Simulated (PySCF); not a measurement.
## NMR shielding calculation, with input and output: CH7B2 (charge −1)

System: CH7B2, charge −1.
Method: GIAO PBE0/pcSseg-1 NMR shielding, non-relativistic, gas phase (PySCF 2.14.0).

The geometry comes from this level: PBE0-D3(BJ)/ma-def2-SVP. Figures and captions count atoms from 1; the log counts them from 0 in places.

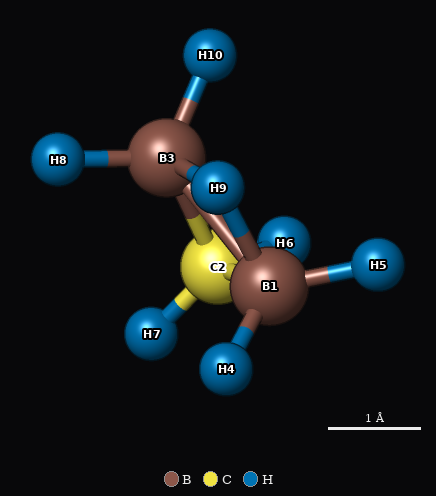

**Figure 1.** The input geometry (ball-and-stick view, seen at an oblique angle; atoms are numbered from 1 in the order of the input). Bond lengths as drawn: B–B 1.90 Å, B–C 1.60 Å, B–H 1.23 to 1.37 Å and C–H 1.10 Å.

Input file:
```
{"job": {"kind": "nmr", "xc": "PBE0", "basis": "pcSseg-1", "pop": false}, "charge": -1, "multiplicity": 1}
B     -0.095319     0.773326     0.217962
C     -0.788854    -0.556810    -0.333526
B      0.717187    -0.933519     0.050436
H      0.193505     1.658126    -0.588553
H     -0.414460     1.176513     1.337024
H     -1.584071    -0.997725     0.283246
H     -1.048435    -0.577550    -1.400991
H      1.519404    -1.130317    -0.862976
H      1.161344     0.288798     0.493582
H      0.909289    -1.607112     1.063411
```

The first line tells a small driver script what to run in PySCF; the rest is the geometry in Å.

Launched with:
```bash
OMP_NUM_THREADS=1 python <driver script> task.json out
```

The program's output:
```
coarse grid: 7600 points
cycle   1  E = -91.7937323841  dE =  2.202e-02  |g| = 5.109e-01  |ddm| = 2.493e+00
cycle   2  E = -91.7516560604  dE =  4.208e-02  |g| = 6.627e-01  |ddm| = 1.511e+00
cycle   3  E = -91.8858096311  dE = -1.342e-01  |g| = 4.716e-02  |ddm| = 7.995e-01
cycle   4  E = -91.8863272416  dE = -5.176e-04  |g| = 2.115e-02  |ddm| = 6.429e-02
cycle   5  E = -91.8864512155  dE = -1.240e-04  |g| = 2.822e-03  |ddm| = 2.383e-02
cycle   6  E = -91.8864533339  dE = -2.118e-06  |g| = 2.187e-04  |ddm| = 3.323e-03
final grid: 71232 points
cycle   7  E = -91.9018227549  dE = -2.324e-05  |g| = 5.813e-03  |ddm| = 1.915e-02
cycle   8  E = -91.9018167495  dE =  6.005e-06  |g| = 7.523e-03  |ddm| = 1.333e-02
cycle   9  E = -91.9018325123  dE = -1.576e-05  |g| = 3.613e-04  |ddm| = 7.326e-03
cycle  10  E = -91.9018325501  dE = -3.775e-08  |g| = 1.156e-04  |ddm| = 5.675e-04
cycle  11  E = -91.9018325538  dE = -3.666e-09  |g| = 1.538e-05  |ddm| = 1.155e-04
cycle  12  E = -91.9018325538  dE = -7.910e-11  |g| = 2.045e-06  |ddm| = 2.885e-05
```

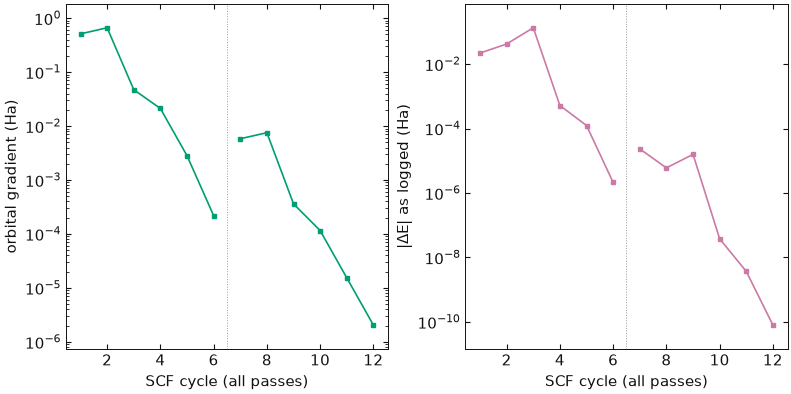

**Figure 2.** Convergence of the self-consistent field: orbital gradient and size of the energy change against the SCF cycle. The dotted line marks the change from a coarse to the final integration grid. The first 6 cycles use a coarse grid, the final grid takes over at cycle 7, and the field converges after 12 cycles in all.

```
converged SCF energy = -91.9018325538

GIAO shielding tensors (ppm)
atom      isotropic    diamagn.    paramagn.     s11        s22        s33       span
  0 B      142.836     190.560     -47.724    131.264    142.046    155.198     23.934
  1 C      201.941     248.311     -46.370    186.448    190.534    228.842     42.395
  2 B      142.966     190.869     -47.903    131.313    142.038    155.546     24.233
  3 H       31.005      30.270       0.734     27.918     28.316     36.779      8.861
  4 H       31.009      30.236       0.773     27.913     28.321     36.793      8.880
  5 H       32.687      31.021       1.666     27.127     28.597     42.338     15.211
  6 H       32.692      31.092       1.600     27.126     28.599     42.352     15.225
  7 H       31.016      30.199       0.817     27.927     28.321     36.799      8.872
  8 H       33.116      28.938       4.178     31.533     31.608     36.207      4.675
  9 H       31.019      30.162       0.856     27.920     28.326     36.810      8.890
```

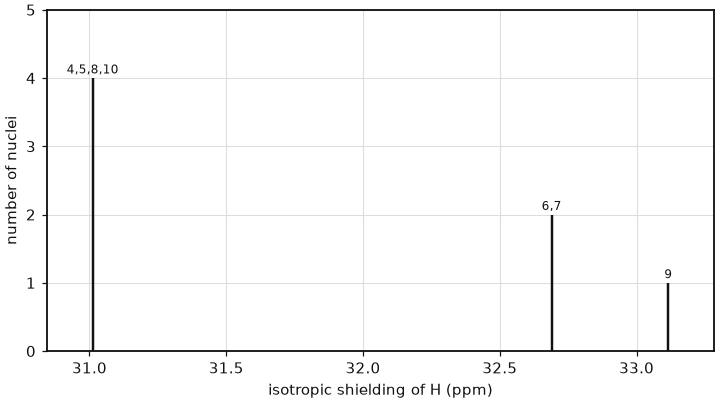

**Figure 3.** Isotropic shieldings of the hydrogen nuclei in this fixed geometry, labelled by atom number; shielding grows to the right, so chemical shift grows to the left. The least shielded is H4 (31.0 ppm), the most shielded H9 (33.1 ppm).

Key numbers:

| quantity | value |
| --- | --- |
| outcome | converged |
| total energy | −91.901833 hartree |
| HOMO | −1.56 eV |
| LUMO | 6.82 eV |
| isotropic shielding, B | 142.8 to 143.0 ppm |
| isotropic shielding, C | 201.9 ppm |
| isotropic shielding, H | 31.0 to 33.1 ppm |
| hardware | 1 CPU thread, shared host |
| wall time | 2.9 s |
| peak memory | 0.44 GiB |

Hardware used: one thread of Arm Neoverse V2. The machine was shared with other jobs.
